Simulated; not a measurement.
# Ge3RuSi: single-point calculation

The run: single-point calculation of Ge3RuSi (P4mm, 5 atoms in the cell). Method and program: DFT PBE, scalar-relativistic, plane waves, PAW, spin-polarised.

The structure was made by a generator, so it may or may not be a known phase. Figures and captions count atoms from 1; the log counts them from 0 in places.

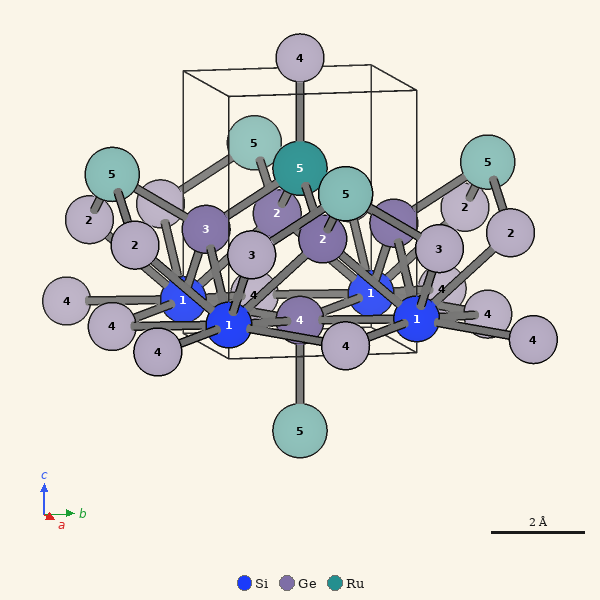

Fig. 1: The input geometry (ball-and-stick view of the cell of the calculation, seen slightly off an axis; neighbours outside the cell are drawn fainter; atoms are numbered from 1 in the order of the input). An atom can appear more than once, as a periodic image.

## Input
```yaml
crystal:
  lattice:
    - [4.1659822797, 0.0, 0.0]
    - [0.0, 4.1659822797, 0.0]
    - [0.0, 0.0, 5.711086643]
  atoms:
    - { symbol: Si, position: [0.0, 0.0, 0.1291231163] }
    - { symbol: Ge, position: [0.0, 0.5, 0.4452696583] }
    - { symbol: Ge, position: [0.5, 0.0, 0.4452696583] }
    - { symbol: Ge, position: [0.5, 0.5, 0.0867541666] }
    - { symbol: Ru, position: [0.5, 0.5, 0.6661834205], spin: 1.0 }
basis:
  ecutwfc: 420
kpoints:
  mp_grid: { grid: [4, 4, 4] }
hamiltonian:
  xc: pbe
scf:
  occupations: { method: gaussian, width: 0.1 }
  lower_state_search: "off"
output:
  forces: true
  stress: true
  eigenvalues: true
  populations: true
magnetization:
  spin_polarized: true
```

Launched with:
```bash
dft run input.yaml --threads 1 --pin off --max-ram 2560MiB --backend cpu --events-out ev --progress --plain --runs-dir out
```

## What the program printed
```
Engine: dft, x86_64-unknown-linux-gnu
Pseudopotentials: kind: paw
Pseudopotential: Si, paw, valence charge 4, recommended cutoff 420 eV (normal), Si.paw
Pseudopotential: Ge, paw, valence charge 14, recommended cutoff 420 eV (normal), Ge.paw
Pseudopotential: Ru, paw, valence charge 16, recommended cutoff 420 eV (normal), Ru.paw
Functional definition: PBE
  parameter kappa = 0.804
  parameter beta = 0.06672455060314922
  exchange = pbe_x(kappa = kappa, mu = beta*pi^2/3)
  correlation = pbe_c(beta = beta)
Crystal: 5 atoms, lattice volume = 99.118 Å³
Basis set: ecut = 420 eV, 1923 PW (Γ), exchange–correlation on 60×60×80 points (8 copies of the dense FFT grid, shifted against one another)
Bands: 38, of which v1, the nominal top of the filled ones, is band 31 counted from 1 (30 counted from 0)
Symmetry: 8 space group operations
Space group: P4mm (ITA 99), of the structure as read, at distance tolerance 4.6e-5 Å
Magnetic group: BNS 99.163 (UNI 823), of the structure as read, at distance tolerance 4.6e-5 Å
k-points: 18 of 64 (time reversal used)
Non-local potential: Si, projectors of the file, l = 0: 2, l = 1: 2, l = 2: 2
Non-local potential: Ge, projectors of the file, l = 0: 2, l = 1: 2, l = 2: 3, l = 3: 1
Non-local potential: Ru, projectors of the file, l = 0: 3, l = 1: 2, l = 2: 2, l = 3: 1
PAW form: soft (Blöchl's): semilocal exchange-correlation on the pseudo side does not see the compensation charge
PAW one-centre angular grid: Si, 110 points (default); XC on 64 Gauss nodes
PAW one-centre angular grid: Ge, 590 points (default); XC on 64 Gauss nodes
PAW one-centre angular grid: Ru, 590 points (default); XC on 64 Gauss nodes
Initial density: superposition of atomic densities (chi_scale 0.1, normalization cell)
Starting moments: Σ|m| = 1 μB on 1 of 5 sites
Initial wavefunctions: pseudopotential atomic-orbital guess
Functional: x = pbe(κ = 0.804, μ = 0.2195149727645171), c = pbe(β = 0.06672455060314922)
iter 1 solved again at ethr=2.12e-3 eV; its pass at ethr=3.10e-3 eV (dr2=1.32e0 eV) is discarded
SCF iter   1: F=—  HF=-19397.341467 eV  |F-HF|=—  |Δ(HF+E_count)|=         —  Δρ=2.74e-2 (↑2.74e-2 ↓1.87e-2)  dr2=1.33e0  dr2_m=2.30e-1  M=0.425 μB ∫|m|=0.492 μB  β_m=0.30  ethr=2.12e-3  ⟨swp⟩=1.0  Hψ=6618  notcnv=0
preconditioner: auto → Kerker (q_TF=auto, 2.523 Å⁻¹)  [metal: Δε(μ)=0.023 eV  Ē_g=18.100 eV  σ=0.100 eV  W_gap=0.13  n_scr=28 (ndim 8)  ℏωp=27.4 eV  f_vac=0.002  D(μ)=3.32/eV (n_scr^D=28)]
spin=Collinear: Kerker preconditioning applied to the charge; magnetization (m = ρ↑ − ρ↓) channel mixes plain (no charge-response kernel on spin).
SCF iter   2: F=—  HF=-19397.228767 eV  |F-HF|=—  |Δ(HF+E_count)|=   1.13e-1  Δρ=1.89e-2 (↑1.89e-2 ↓1.63e-2)  dr2=8.08e-1  dr2_m=1.45e-1  M=0.352 μB ∫|m|=0.417 μB  β_m=0.30  ethr=2.12e-3  ⟨swp⟩=1.7  Hψ=1480  notcnv=0
SCF iter   3: F=—  HF=-19397.086057 eV  |F-HF|=—  |Δ(HF+E_count)|=   1.43e-1  Δρ=1.18e-2 (↑1.04e-2 ↓1.18e-2)  dr2=1.58e-1  dr2_m=9.13e-2  M=0.290 μB ∫|m|=0.356 μB  β_m=0.30  ethr=1.30e-3  ⟨swp⟩=2.1  Hψ=1812  notcnv=0
SCF iter   4: F=—  HF=-19397.071582 eV  |F-HF|=—  |Δ(HF+E_count)|=   1.45e-2  Δρ=8.29e-3 (↑8.13e-3 ↓8.29e-3)  dr2=1.46e-2  dr2_m=5.90e-2  M=0.232 μB ∫|m|=0.301 μB  β_m=0.30  ethr=2.55e-4  ⟨swp⟩=2.0  Hψ=2009  notcnv=0  defer=13
SCF iter   5: F=—  HF=-19397.080325 eV  |F-HF|=—  |Δ(HF+E_count)|=   8.74e-3  Δρ=6.69e-3 (↑6.43e-3 ↓6.69e-3)  dr2=7.63e-3  dr2_m=3.82e-2  M=0.197 μB ∫|m|=0.260 μB  β_m=0.30  ethr=2.35e-5  ⟨swp⟩=1.2  Hψ=1525  notcnv=0  defer=13
SCF iter   6: F=—  HF=-19397.086499 eV  |F-HF|=—  |Δ(HF+E_count)|=   6.17e-3  Δρ=5.32e-3 (↑5.32e-3 ↓5.19e-3)  dr2=1.38e-3  dr2_m=2.49e-2  M=0.171 μB ∫|m|=0.226 μB  β_m=0.30  ethr=1.23e-5  ⟨swp⟩=2.1  Hψ=1772  notcnv=0  defer=13
SCF iter   7: F=—  HF=-19397.090329 eV  |F-HF|=—  |Δ(HF+E_count)|=   3.83e-3  Δρ=4.32e-3 (↑4.18e-3 ↓4.32e-3)  dr2=5.50e-4  dr2_m=1.63e-2  M=0.149 μB ∫|m|=0.197 μB  β_m=0.30  ethr=2.23e-6  ⟨swp⟩=2.0  Hψ=2286  notcnv=0  defer=13
SCF iter   8: F=—  HF=-19397.093067 eV  |F-HF|=—  |Δ(HF+E_count)|=   2.74e-3  Δρ=3.47e-3 (↑3.47e-3 ↓3.44e-3)  dr2=9.47e-5  dr2_m=1.08e-2  M=0.129 μB ∫|m|=0.171 μB  β_m=0.30  ethr=8.87e-7  ⟨swp⟩=2.0  Hψ=1694  notcnv=0  defer=13
SCF iter   9: F=—  HF=-19397.094870 eV  |F-HF|=—  |Δ(HF+E_count)|=   1.80e-3  Δρ=2.84e-3 (↑2.82e-3 ↓2.84e-3)  dr2=2.18e-5  dr2_m=7.27e-3  M=0.112 μB ∫|m|=0.149 μB  β_m=0.30  ethr=1.53e-7  ⟨swp⟩=2.0  Hψ=2407  notcnv=0  defer=13
Mixer restart at iter 9: flushing history
spin-set hold released at iteration 9 (site moments contracting): the magnetisation degrees of freedom join the quasi-Newton model from the next iteration; the mixer history was flushed
SCF iter  10: F=—  HF=-19397.096163 eV  |F-HF|=—  |Δ(HF+E_count)|=   1.29e-3  Δρ=2.34e-3 (↑2.33e-3 ↓2.34e-3)  dr2=1.71e-5  dr2_m=4.95e-3  M=0.097 μB ∫|m|=0.130 μB  β_m=0.46  ethr=3.51e-8  ⟨swp⟩=2.6  Hψ=2462  notcnv=0  defer=13
SCF iter  11: F=—  HF=-19397.098962 eV  |F-HF|=—  |Δ(HF+E_count)|=   2.80e-3  Δρ=7.90e-4 (↑7.73e-4 ↓7.90e-4)  dr2=4.35e-6  dr2_m=5.54e-4  M=0.042 μB ∫|m|=0.057 μB  β_m=0.82  ethr=2.76e-8  ⟨swp⟩=3.2  Hψ=3219  notcnv=0  defer=13
SCF iter  12: F=—  HF=-19397.099472 eV  |F-HF|=—  |Δ(HF+E_count)|=   5.10e-4  Δρ=1.31e-4 (↑1.31e-4 ↓1.13e-4)  dr2=3.36e-6  dr2_m=1.32e-5  M=0.010 μB ∫|m|=0.014 μB  β_m=0.91  ethr=7.02e-9  ⟨swp⟩=3.5  Hψ=3607  notcnv=0  defer=14
SCF iter  13: F=—  HF=-19397.099511 eV  |F-HF|=—  |Δ(HF+E_count)|=   3.95e-5  Δρ=5.93e-5 (↑5.75e-5 ↓5.93e-5)  dr2=2.36e-5  dr2_m=2.14e-7  M=0.001 μB ∫|m|=0.002 μB  β_m=0.91  ethr=5.42e-9  ⟨swp⟩=3.0  Hψ=2953  notcnv=0  defer=14
SCF iter  14: F=—  HF=-19397.099509 eV  |F-HF|=—  |Δ(HF+E_count)|=   2.16e-6  Δρ=1.26e-5 (↑9.83e-6 ↓1.26e-5)  dr2=1.85e-7  dr2_m=7.84e-8  M=0.000 μB ∫|m|=0.001 μB  β_m=0.96  ethr=5.42e-9  ⟨swp⟩=2.0  Hψ=2432  notcnv=0  defer=15
iter 15 did not close the SCF: its close was put off for a magnetic moment that had not settled (scf_convergence_deferred on its scf_iter line)
SCF iter  15: F=-19397.099509 eV  HF=-19397.099509 eV  |F-HF|=3.48e-8  |Δ(HF+E_count)|=   2.11e-7  Δρ=3.76e-6 (↑3.61e-6 ↓3.76e-6)  dr2=2.58e-8  dr2_m=7.35e-9  M=0.000 μB ∫|m|=0.000 μB  β_m=0.86  ethr=1.61e-10  ⟨swp⟩=8.8  Hψ=5817  notcnv=0
iter 16 did not close the SCF: its close was put off for a magnetic moment that had not settled (scf_convergence_deferred on its scf_iter line)
SCF iter  16: F=-19397.099509 eV  HF=-19397.099509 eV  |F-HF|=2.19e-9  |Δ(HF+E_count)|=   6.21e-9  Δρ=1.65e-6 (↑1.53e-6 ↓1.65e-6)  dr2=8.70e-9  dr2_m=1.24e-9  M=0.000 μB ∫|m|=0.000 μB  β_m=0.83  ethr=4.16e-11  ⟨swp⟩=2.0  Hψ=4673  notcnv=0
iter 17 did not close the SCF: its close was put off for a magnetic moment that had not settled (scf_convergence_deferred on its scf_iter line)
SCF iter  17: F=-19397.099509 eV  HF=-19397.099509 eV  |F-HF|=1.09e-10  |Δ(HF+E_count)|=   4.13e-9  Δρ=6.46e-7 (↑5.83e-7 ↓6.46e-7)  dr2=2.99e-9  dr2_m=1.37e-10  M=0.000 μB ∫|m|=0.000 μB  β_m=0.92  ethr=1.40e-11  ⟨swp⟩=1.7  Hψ=3868  notcnv=0
SCF iter  18: F=-19397.099509 eV  HF=-19397.099509 eV  |F-HF|=3.64e-11  |Δ(HF+E_count)|=   1.00e-9  Δρ=2.55e-7 (↑2.47e-7 ↓2.55e-7)  dr2=4.42e-10  dr2_m=1.77e-11  M=-0.000 μB ∫|m|=0.000 μB  ethr=4.82e-12  ⟨swp⟩=1.0  Hψ=3265  notcnv=0
WARN: the starting moments were not kept: the SCF closed with an absolute magnetisation of 1.5e-5 μB, where they sum to 1 μB in size (1 site). That is at most 0.1 of that sum. Measured as dr2_m measures the in/out step, that magnetisation stands 1.2e-11 eV from none, at or under the dr2_threshold of 1.0e-7 eV: it is no larger than a step whose dr2_m would equal this threshold. The system may hold no moment; this SCF shows only that its start led to no more than that. To try another start: raise the starting moments (crystal.atoms[].spin, magnetization.per_species, magnetization.initial_magnetization, or on a non-collinear deck that types none of these the spinor_matrix: blocks that start its atoms; where the total moment is fixed, keep their sum and leave initial_magnetization as it is; typed ones take the place of any that the run laid by itself, positive ones on a crystal's lanthanoids without a Hubbard term where scf.initial_density.shell_occupations: [] is typed) or, if the notice of its spin-set hold's release reads "site moments contracting" or "site moments show no strong build", lengthen the hold (scf.mixing.spin_hold: { on: { confirm: 4 } }). Each may lead to a state that holds a moment. A second SCF, from the converged charge density, with the starting moments and any scf.initial_density.shell_occupations laid on it anew, would have followed, and was not run: the deck does not ask for one (magnetization.retry_lost_moments is false, the default). To let it run, set magnetization.retry_lost_moments: true and run the deck again, where that key's refused combinations let it; where memory then withholds it, that run's warning says so.
SCF 1 converged in 18 iterations: F = -19397.099509 eV  dr2 = 4.42e-10
  greatest PAW one-centre occupation: 0.999 electrons in one spin orbital (limit 2), on the Ru atom at site 4 (counted from 0), in its partial waves of l = 0
```

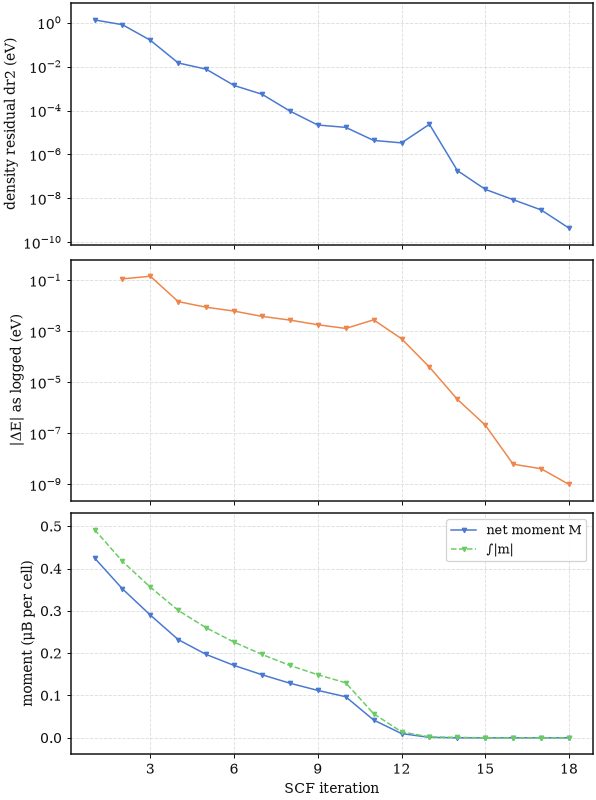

Fig. 2: Convergence of the self-consistent field: density residual dr2, size of the energy change and magnetic moment against the SCF iteration. The residual comes down, with one marked jump up, by a factor of about 7, at step 13. The net moment goes from 0.4 to 0.0 μB per cell, and ∫|m| falls to zero.

```
SCF converged after 18 iterations
Magnetization: -0.0000 μB (31.0000 up, 31.0000 down)
Absolute magnetization: 0.0000 μB (∫|ρ↑−ρ↓|, with the PAW one-centre terms)
Spin contamination: 0.0000 ħ² per cell (⟨S²⟩ above its minimum at these occupations)
Per-site moments (μB) at R_I (Å): [(1.3836186133773363e-6, 1.137096323764716), (-3.5348773114350803e-7, 1.0045566758325848), (-3.5348773120016394e-7, 1.0045566758325848), (-1.8139921671761257e-6, 0.9907903378264049), (-1.783855389181008e-6, 0.9907903378264049)]
Free energy (F): -19397.099509 eV
Harris-Foulkes:  -19397.099509 eV  (|F-HF|=3.64e-11)
Internal energy: -19397.083875 eV  (E = F + TS)
E sigma→0 (E₀):  -19397.091692 eV
Entropy (-TS):   -0.015634 eV (-3.127 meV/atom)
Fermi energy:    10.218900 eV
--- Per-component energies (eV) ---
  E_band       = -602.811384
  E_kinetic    = 888.497824
  E_local      = -10014.353130  (includes V_loc(G=0)·N_el)
  E_nonlocal   = 1623.365806
  E_hartree    = 4266.282687
  E_xc         = -471.335406
  E_vxc        = -478.015179  (∫ρ·V_xc dr)
  E_paw        = -10028.890117  (= ΣΔE_a)
  E_vpaw       = -1154.872361  (= ΣTr[D̂ρ^β])
  E_aug_tail   = 0.000871  (compensation charges beyond the density's cutoff)
  E_ewald      = -5660.652409
  E_smearing   = -0.015634  (= −TS)
  E_closure    = 0.000000  (closes the sum)
  Σ components = -19397.099509   (vs F -19397.099509, Δ=0.00e0)
--- Forces (eV/Å), atoms counted from 1 ---
  atom   1  Si    -0.00000000    -0.00000000    -0.02630453
  atom   2  Ge    -0.00000000     0.00000000     0.01695590
  atom   3  Ge     0.00000000    -0.00000000     0.01695590
  atom   4  Ge    -0.00000000     0.00000000     0.00846323
  atom   5  Ru     0.00000000     0.00000000    -0.01608475
  max |Σ_I F_I| component: 1.43e-5 eV/Å
--- Stress (GPa, compression-positive) ---
        0.067385      -0.000000       0.000000
       -0.000000       0.067385      -0.000000
        0.000000      -0.000000       0.285891
  P = ⅓ Tr σ = 0.1402 GPa (1.402 kbar)
--- Band table (eV; the first three rows and the last of 36) ---
  k-point 0 ↑: bands = ["-61.6882", "-31.9153", "-31.7165", "-31.7165", "-14.4779", "-14.4733", "-14.4726", "-14.4648", "-14.4648", "-14.4263", "-14.4049", "-14.3446", "-14.3446", "-14.3397", "-14.3111", "-14.2825", "-14.2825", "-14.2648", "-14.2521", "-2.3142", "2.1082", "4.0204", "5.2471", "6.0780", "6.0780", "6.2465", "8.1284", "8.1284", "8.8531", "9.1722", "9.2485", "11.9177", "12.5759", "12.5759", "13.7729", "13.7729", "14.0067", "16.2774"]
  k-point 1 ↑: bands = ["-61.6882", "-31.9155", "-31.7165", "-31.7165", "-14.4732", "-14.4730", "-14.4724", "-14.4658", "-14.4658", "-14.4264", "-14.4063", "-14.3444", "-14.3444", "-14.3398", "-14.3132", "-14.2817", "-14.2817", "-14.2648", "-14.2521", "-2.2057", "1.6399", "4.0445", "5.3588", "5.9238", "5.9238", "6.8041", "8.6192", "8.6192", "8.7055", "9.1669", "9.1757", "11.5953", "11.5953", "12.0915", "14.1697", "14.2271", "14.2271", "14.8967"]
  k-point 2 ↑: bands = ["-61.6882", "-31.9157", "-31.7165", "-31.7165", "-14.4731", "-14.4723", "-14.4678", "-14.4667", "-14.4667", "-14.4265", "-14.4080", "-14.3442", "-14.3442", "-14.3399", "-14.3153", "-14.2808", "-14.2808", "-14.2648", "-14.2522", "-2.0821", "1.2270", "4.0693", "5.5893", "5.7997", "5.7997", "6.8386", "8.5664", "9.1793", "9.3596", "9.3596", "10.2536", "10.5821", "10.5821", "11.1629", "14.0337", "14.3066", "14.5752", "14.5752"]
  k-point 17 ↓: bands = ["-61.6880", "-31.9136", "-31.7208", "-31.7208", "-14.4751", "-14.4680", "-14.4643", "-14.4606", "-14.4606", "-14.3852", "-14.3852", "-14.3644", "-14.3509", "-14.3509", "-14.3217", "-14.3205", "-14.2820", "-14.2632", "-14.2632", "1.4372", "1.4372", "1.8550", "2.5621", "4.8240", "6.1438", "6.3462", "6.3462", "8.6952", "8.9615", "9.0403", "9.0403", "10.0897", "13.3665", "13.3665", "13.6529", "14.2042", "17.1364", "17.3927"]
--- Löwdin populations: 5 sites ---
  site symbol       q [e]    m [muB]
     0     Si      4.0321     0.0000
     1     Ge     13.8920    -0.0000
     2     Ge     13.8920    -0.0000
     3     Ge     13.8895    -0.0000
     4     Ru     16.0613    -0.0000
  spilling = 0.003758 (of n_electrons = 62.000000)
```

## File populations.tsv
```
# site	symbol	l	j	q_up	q_dn
# orbitals = lowdin
# n_electrons = 62.000000
# spilling = 0.003758
0	Si	0_3S	-	0.801585	0.801585
0	Si	1_3P	-	1.214471	1.214469
1	Ge	0_4S	-	0.739710	0.739710
1	Ge	1_4P	-	1.207327	1.207327
1	Ge	2_3D	-	4.998985	4.998985
2	Ge	0_4S	-	0.739710	0.739710
2	Ge	1_4P	-	1.207327	1.207327
2	Ge	2_3D	-	4.998985	4.998985
3	Ge	0_4S	-	0.821900	0.821900
3	Ge	1_4P	-	1.123686	1.123692
3	Ge	2_3D	-	4.999151	4.999151
4	Ru	0_4S	-	0.970564	0.970564
4	Ru	0_5S	-	0.267636	0.267637
4	Ru	1_4P	-	2.986193	2.986193
4	Ru	2_4D	-	3.806271	3.806273
```

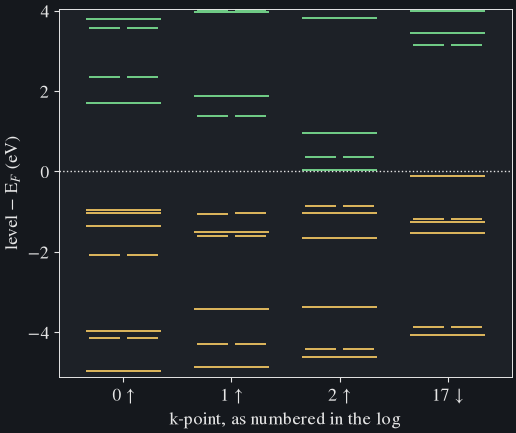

Fig. 3: Kohn–Sham levels near the Fermi level (dotted) at the few k-points that the log prints; levels within 0.02 eV of each other stand side by side. The system is metallic on the full mesh.

## Summary

```tsv
quantity	value
outcome	converged
space group (tolerance 0.01 Å)	P4mm (99)
electrons treated	62
free energy	−19397.0995 eV
Fermi energy	10.219 eV
gap on the k-point mesh	none (metallic)
net moment of the cell	0.00 μB
integrated absolute moment	0.00 μB
pressure	0.14 GPa
largest force (length of the vector)	0.026 eV/Å
hardware	1 thread of Intel Xeon @ 2.50GHz (Skylake/Cascade Lake), 189 GiB of memory available, shared host
wall time	51 s
peak memory	0.42 GiB
```

Warnings of the run: some starting moments were not kept.
